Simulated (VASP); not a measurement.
# Band edges against the vacuum: Ge(110), part 3 of 3

Aim: ionisation energy and electron affinity of Ge(110), from a slab and a bulk run lined up through core potentials.

VASP 6.6.1; PBEsol; plane waves and PAW (Ge).

So far. Step 3 (Band edges of the bulk): The run ends at a pressure of -0.23 GPa. Step 4 (Surface relaxation): The run ended after 6 ionic steps, 0.023 eV below its first step, once the forces on the free atoms met EDIFFG = -0.03.

## Step 5: Potential and states of the slab

A static run writes the electrostatic potential without exchange and correlation (LVHAR), which is flat in the vacuum and gives the level to count from. The dipole correction cancels the field that unlike faces would set up across the vacuum.

File INCAR:

```
SYSTEM = Ge
PREC = Normal
ENCUT = 320
EDIFF = 1E-06
NELM = 120
ISMEAR = 0
SIGMA = 0.03
LREAL = Auto
ALGO = Fast
GGA = PS
NBANDS = 54
LORBIT = 11
LWAVE = .FALSE.
LCHARG = .TRUE.
KPAR = 2
IDIPOL = 3
LDIPOL = .TRUE.
DIPOL = 0.5 0.5 0.5
LVHAR = .TRUE.
LVACPOTAV = .TRUE.
NEDOS = 1500
```

File POSCAR:

```
Ge
1.0
    4.0362870351      0.0000000000      0.0000000000
    0.0000000000      5.7081718666      0.0000000000
    0.0000000000      0.0000000000     32.1451481402
Ge
18
Direct
    0.7500000000      0.3800643978      0.7510233747
    0.2500000000      0.6199356022      0.7510233747
    0.2500000000      0.8724849310      0.6890057943
    0.7500000000      0.1275150690      0.6890057943
    0.7500000000      0.3741256575      0.6255892287
    0.2500000000      0.6258743425      0.6255892287
    0.2500000000      0.8746726053      0.5626125670
    0.7500000000      0.1253273947      0.5626125670
    0.7500000000      0.3756626119      0.5000000000
    0.2500000000      0.6243373881      0.5000000000
    0.2500000000      0.8746726053      0.4373874330
    0.7500000000      0.1253273947      0.4373874330
    0.7500000000      0.3741256575      0.3744107713
    0.2500000000      0.6258743425      0.3744107713
    0.2500000000      0.8724849310      0.3109942057
    0.7500000000      0.1275150690      0.3109942057
    0.7500000000      0.3800643978      0.2489766253
    0.2500000000      0.6199356022      0.2489766253
```

File KPOINTS:

```
Automatic mesh
0
Gamma
6 4 1
0 0 0
```

File KPOINTS_OPT:

```
Line mode
14
Line-mode
Reciprocal
  0.00000000   0.00000000   0.00000000 GAMMA
  0.50000000   0.00000000   0.00000000 X

  0.50000000   0.00000000   0.00000000 X
  0.50000000   0.50000000   0.00000000 S

  0.50000000   0.50000000   0.00000000 S
  0.00000000   0.50000000   0.00000000 Y

  0.00000000   0.50000000   0.00000000 Y
  0.00000000   0.00000000   0.00000000 GAMMA

  0.00000000   0.00000000   0.00000000 GAMMA
  0.50000000   0.50000000   0.00000000 S
```

PAW data sets: Ge (PBE family, release 64).

Command:

```sh
$ mpirun -np 4 vasp_std
```

What it wrote:

```text
[banner, memory and clock lines left out]
running    4 mpi-ranks, on    1 nodes
 distrk:  each k-point on    2 cores,    2 groups
 distr:  one band on    1 cores,    2 groups

 POSCAR found type information on POSCAR Ge
 POSCAR found :  1 types and      18 ions
 [... a notice as in an earlier step ...]

 LDA part: xc-table for (Slater+PW92), standard interpolation
 POSCAR, INCAR and KPOINTS ok, starting setup
 FFT: planning ... GRIDC
 FFT: planning ... GRID_SOFT
 FFT: planning ... GRID
 WAVECAR not read
 entering main loop
       N       E                     dE             d eps       ncg     rms          rms(c)
DAV:   1     0.277679416762E+03    0.27768E+03   -0.18473E+04  1296   0.689E+02
DAV:   2    -0.528414907853E+02   -0.33052E+03   -0.31853E+03  1712   0.147E+02
DAV:   3    -0.841316060510E+02   -0.31290E+02   -0.30676E+02  1616   0.475E+01
DAV:   4    -0.851155110964E+02   -0.98391E+00   -0.97884E+00  1744   0.896E+00
DAV:   5    -0.851388057427E+02   -0.23295E-01   -0.23268E-01  1680   0.130E+00    0.855E+00
RMM:   6    -0.844265174837E+02    0.71229E+00   -0.39066E-01  1428   0.146E+00    0.510E+00
RMM:   7    -0.843717686944E+02    0.54749E-01   -0.81313E-01  1646   0.212E+00    0.143E+00
RMM:   8    -0.840528074238E+02    0.31896E+00   -0.17343E-01  1574   0.995E-01    0.358E-01
RMM:   9    -0.840576641349E+02   -0.48567E-02   -0.30737E-02  1628   0.447E-01    0.141E-01
RMM:  10    -0.840577273008E+02   -0.63166E-04   -0.53241E-03  1718   0.195E-01    0.653E-02
RMM:  11    -0.840584054026E+02   -0.67810E-03   -0.83700E-04  1644   0.827E-02    0.320E-02
RMM:  12    -0.840588997982E+02   -0.49440E-03   -0.81295E-04  1606   0.586E-02    0.178E-02
RMM:  13    -0.840593411516E+02   -0.44135E-03   -0.27710E-04  1609   0.328E-02    0.885E-03
RMM:  14    -0.840595308223E+02   -0.18967E-03   -0.10052E-04  1623   0.197E-02    0.529E-03
RMM:  15    -0.840596412995E+02   -0.11048E-03   -0.42539E-05  1527   0.125E-02    0.269E-03
RMM:  16    -0.840596911956E+02   -0.49896E-04   -0.82956E-06  1349   0.599E-03    0.179E-03
RMM:  17    -0.840597199347E+02   -0.28739E-04   -0.53250E-06  1223   0.355E-03    0.108E-03
RMM:  18    -0.840597513841E+02   -0.31449E-04   -0.30135E-06  1182   0.261E-03    0.575E-04
RMM:  19    -0.840597765949E+02   -0.25211E-04   -0.16127E-06  1061   0.188E-03    0.435E-04
RMM:  20    -0.840597865037E+02   -0.99088E-05   -0.60700E-07   750   0.110E-03    0.136E-04
RMM:  21    -0.840597886201E+02   -0.21165E-05   -0.16096E-07   573   0.826E-04    0.642E-05
RMM:  22    -0.840597891826E+02   -0.56251E-06   -0.49702E-08   479   0.726E-04
|                                                                             |
|           W    W    AA    RRRRR   N    N  II  N    N   GGGG   !!!           |
|           W    W   A  A   R    R  NN   N  II  NN   N  G    G  !!!           |
|           W    W  A    A  R    R  N N  N  II  N N  N  G       !!!           |
|           W WW W  AAAAAA  RRRRR   N  N N  II  N  N N  G  GGG   !            |
|           WW  WW  A    A  R   R   N   NN  II  N   NN  G    G                |
|           W    W  A    A  R    R  N    N  II  N    N   GGGG   !!!           |
|                                                                             |
|     Did not find any points to average over, which means that no vacuum     |
|     field-free region was found. Please increase the size of  your cell     |
|     in the dimension of the dipole correction to obtain accurate            |
|     workfunction values.                                                    |
|                                                                             |

   1 F= -.84059789E+02 E0= -.84057251E+02  d E =-.507723E-02
 Start KPOINTS_OPT (optional k-point list driver)
k-point batch [1-12\70]
       N       E                     dE             ncg
DAV:   1    -0.446250887065E+03   -0.74390E+04     1304
DAV:   2    -0.435579108747E+04   -0.39095E+04     1692
DAV:   3    -0.473780641302E+04   -0.38202E+03     1576
DAV:   4    -0.475073644195E+04   -0.12930E+02     1808
DAV:   5    -0.475098221222E+04   -0.24577E+00     1650
DAV:   6    -0.475098963521E+04   -0.74230E-02     1832
DAV:   7    -0.475098990347E+04   -0.26827E-03     1666
DAV:   8    -0.475098991495E+04   -0.11474E-04     1680
DAV:   9    -0.475098991547E+04   -0.52821E-06     1162
[...]
k-point batch [61-70\70]
       N       E                     dE             ncg
DAV:   1    -0.385963442679E+03   -0.12501E+05     1080
DAV:   2    -0.355082248788E+04   -0.31649E+04     1482
DAV:   3    -0.383405843758E+04   -0.28324E+03     1320
DAV:   4    -0.384197864892E+04   -0.79202E+01     1488
DAV:   5    -0.384214242553E+04   -0.16378E+00     1402
DAV:   6    -0.384214942468E+04   -0.69991E-02     1496
DAV:   7    -0.384214973966E+04   -0.31498E-03     1458
DAV:   8    -0.384214975221E+04   -0.12550E-04     1368
DAV:   9    -0.384214975279E+04   -0.57589E-06     1042
```

Run time: 3.6 min. Hardware: 4 MPI ranks of Intel Xeon Platinum 8259CL at 2.50GHz (Skylake/Cascade Lake), shared host; peak memory 1.2 GiB; 12 min of CPU time.

Parts of OUTCAR (step 5):

```text
   NELECT =      72.0000    total number of electrons

 dipolmoment           0.000000      0.000000      0.000000 electrons x Angstroem

 E-fermi :  -0.3281

 k-point     1 :       0.0000    0.0000    0.0000
  band No.  band energies     occupation
    ...
     29      -1.5056      2.00000
     30      -1.0960      2.00000
     31      -1.0284      2.00000
     32      -1.0019      2.00000
     33      -0.5788      2.00000
     34      -0.2698      0.00602
     35      -0.1624      0.00000
     36      -0.1169      0.00000
     37       0.0825      0.00000
     38       0.4951      0.00000
    ...

  Total        0.1518345     -1.2502987      0.9651034      0.0000000      0.0000000      0.0000000
  in kB        0.3284631     -2.7047668      2.0878049      0.0000000      0.0000000      0.0000000
  external PRESSURE =      -0.0961662 kB  Pullay stress =       0.0000000 kB

 POSITION                                       TOTAL-FORCE (eV/Angst)
 -----------------------------------------------------------------------------------
      3.02722      2.16947     24.14176         0.000000     -0.006674      0.017134
      1.00907      3.53870     24.14176        -0.000000      0.006674      0.017134
      1.00907      4.98029     22.14819         0.000000      0.009379      0.020785
      3.02722      0.72788     22.14819         0.000000     -0.009379      0.020785
      3.02722      2.13557     20.10966         0.000000     -0.002131      0.025072
      1.00907      3.57260     20.10966         0.000000      0.002131      0.025072
      1.00907      4.99278     18.08526         0.000000     -0.002303      0.003515
      3.02722      0.71539     18.08526        -0.000000      0.002303      0.003515
      3.02722      2.14435     16.07257         0.000000     -0.004417      0.000000
      1.00907      3.56383     16.07257        -0.000000      0.004417      0.000000
      1.00907      4.99278     14.05988         0.000000     -0.002303     -0.003515
      3.02722      0.71539     14.05988         0.000000      0.002303     -0.003515
      3.02722      2.13557     12.03549        -0.000000     -0.002131     -0.025072
      1.00907      3.57260     12.03549        -0.000000      0.002131     -0.025072
      1.00907      4.98029      9.99695         0.000000      0.009379     -0.020785
      3.02722      0.72788      9.99695         0.000000     -0.009379     -0.020785
      3.02722      2.16947      8.00339         0.000000     -0.006674     -0.017134
      1.00907      3.53870      8.00339        -0.000000      0.006674     -0.017134
 -----------------------------------------------------------------------------------
    total drift:                                0.000000     -0.000000     -0.000000

  FREE ENERGIE OF THE ION-ELECTRON SYSTEM (eV)
  ---------------------------------------------------
  free  energy   TOTEN  =       -84.0597891826 eV

  energy  without entropy=      -84.0547119480  energy(sigma->0) =      -84.05725057

 vacuum level on the upper side and lower side of the slab         4.502         4.502

[... 9 parts as in an earlier step ...]

[... 8 further parts left out ...]
```

Numbers from this step:

```yaml
electronic_cycles: 22
vacuum_levels: 4.502, 4.502 eV
work_functions_of_the_upper_and_lower_face: 4.830, 4.830 eV
```

The electronic bands at the labelled points (eV, zero at the Fermi level; # counts the bands kept):

```csv
point,#27,#28,#29,#30,#31,#32,#33,#34
Γ,-0.25,0.06,0.17,0.21,0.41,0.82,0.94,1.22
X,-1.75,-1.75,-0.16,-0.16,-0.05,-0.05,1.09,1.09
S,-1.37,-1.37,-0.50,-0.50,-0.01,-0.01,1.38,1.38
Y,-1.06,-1.04,-0.35,-0.25,-0.17,-0.05,0.67,0.97
Γ,-0.25,0.06,0.17,0.21,0.41,0.82,0.94,1.22
S,-1.37,-1.37,-0.50,-0.50,-0.01,-0.01,1.38,1.38
```

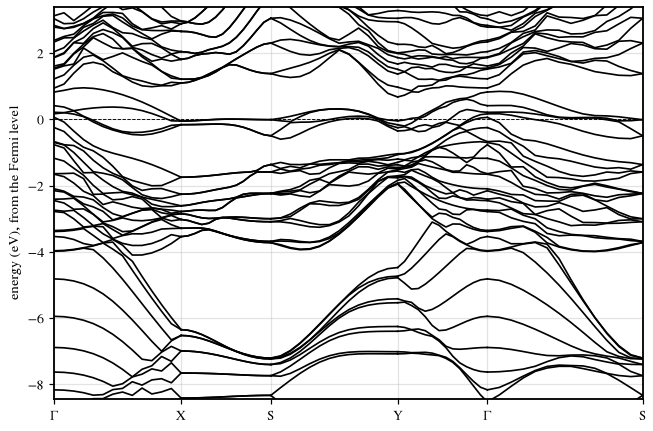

Electronic bands along the path.

The planar average of the electrostatic potential oscillates, so the rows of the table below give means over windows of 2.01 Å about each position, cut where the curve ends. Its maxima inside the range that stand out by 2 % of the span (Å: eV): 9.0: 0.109, 11.1: 0.201, 13.1: 0.0899, 15.1: 0.0181, 17.1: 0.0181, 19.1: 0.0899, 21.1: 0.201, 23.1: 0.109. Its minima: 8.3: -4.54, 10.3: -4.76, 12.3: -4.93, 14.3: -4.93, 16.3: -4.94, 17.9: -4.93, 19.9: -4.93, 21.9: -4.76, 23.9: -4.54.

Zero at the Fermi level. Table of planar average of the electrostatic potential by height; means over each step:

```csv
height (Å),planar average of the electrostatic potential (eV)
1.00,4.83
3.01,4.83
5.02,4.79
7.03,0.745
9.04,-3.04
11.05,-3.08
13.06,-3.21
15.07,-3.27
17.08,-3.27
19.09,-3.21
21.10,-3.07
23.11,-3.03
25.12,0.811
27.13,4.79
29.14,4.83
31.15,4.83
```

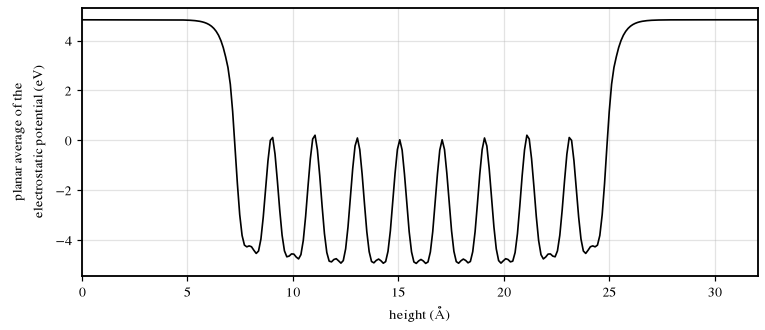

Planar average of the electrostatic potential against height.

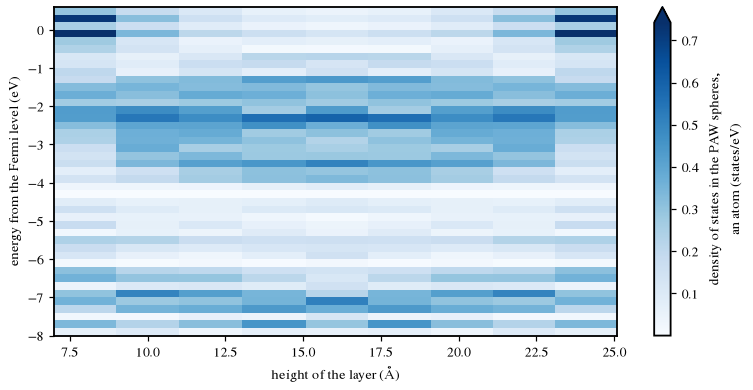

Density of states in the PAW spheres, an atom over height of the layer and energy from the Fermi level.

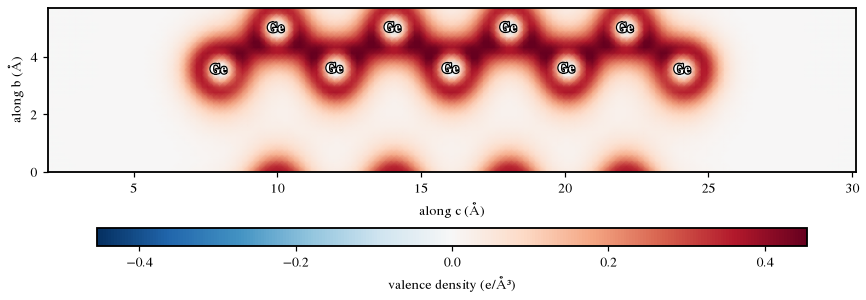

Valence density in the cb plane at fractional x = 0.250, with atoms of Ge within 0.2 Å of it. It is the smooth field of the valence electrons, not physical close to the nuclei. The far vacuum is left out of the map.

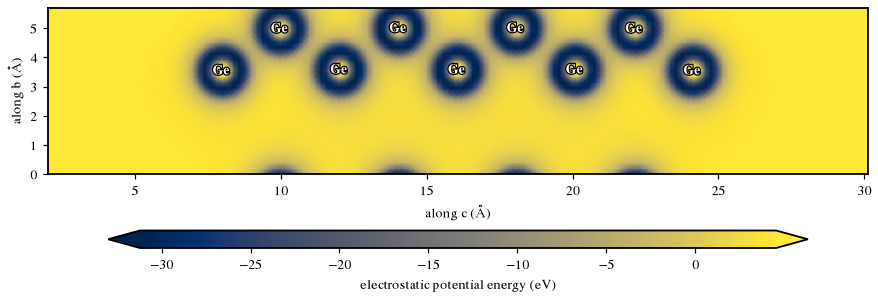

Electrostatic potential energy in the cb plane at fractional x = 0.250, with atoms of Ge within 0.2 Å of it. With pseudopotentials it is smooth inside the atoms' cores, unlike the true potential. The far vacuum is left out of the map.

The map of layer states is cut here 0.5 eV above the Fermi level, so it leaves out the states above that.

The vacuum level lies 4.83 eV above the Fermi level at the upper face; both faces agree, as the slab has next to no dipole.

The program found no field-free point at its default tolerance, but its printed level agrees with the flat part of the planar average.

On this mesh the fine structure of the density of states is sampling noise, and high empty states may be cut by the number of bands.

## Step 6: Lining up bulk and slab

This step: band edges against the vacuum, PBEsol; plane waves and PAW (VASP 6.6.1).

Derived from the runs above.

Numbers from this step:

```
ionisation energy       : 4.664 eV
offset spread           : 0.02130 eV
bulk gap                : 0 eV
slab gap                : 0 eV
buckling                : 0 Å
tilt                    : 0 degree
surface energy, relaxed : 1.412 J/m²
```

The averaged core potentials of the four middle atoms lie -3.589 eV from those of the bulk run. The Fermi level of the gapless bulk (3.427 eV), moved by that offset, is taken from the upper vacuum level (4.502 eV).

## Step 7: Summary of results

| Item | Value |
| --- | --- |
| ionisation energy | 4.66 eV |
| buckling | 0 Å |
| surface energy, relaxed | 1.41 J/m² |

The bulk Fermi level lies 4.66 eV below the vacuum of Ge(110); the bulk gap is closed at this level, so no affinity is given. The symmetry kept forbids the top layer to buckle, so all numbers belong to a flat surface that may not be the lowest. It costs 1.41 J/m². The offsets of the four middle atoms spread by 0.02 eV; a shift common to all four would not show in it. One thickness was run. Semilocal band edges put the valence top too high and the gap too small. Spin-orbit coupling, left out here, would raise the valence top further.

[Lines on the potential files, build, host, timing and source positions are cut from VASP's logs without a mark.]

[Logs are printed without paths, hosts, clocks, repeated set-up lines and the standing remarks that a program may print on its own settings, such as how far it seeks lower states.]

[Hosts, paths, dates, database ids (printed as entryN), source tags and the programs' standing remarks are cut or masked in the printed files.]

[Runs that stopped without an error message from VASP are left out.]

[In band tables of VASP the shares of atoms and orbitals are scaled to a sum of 1 inside the atoms' spheres.]
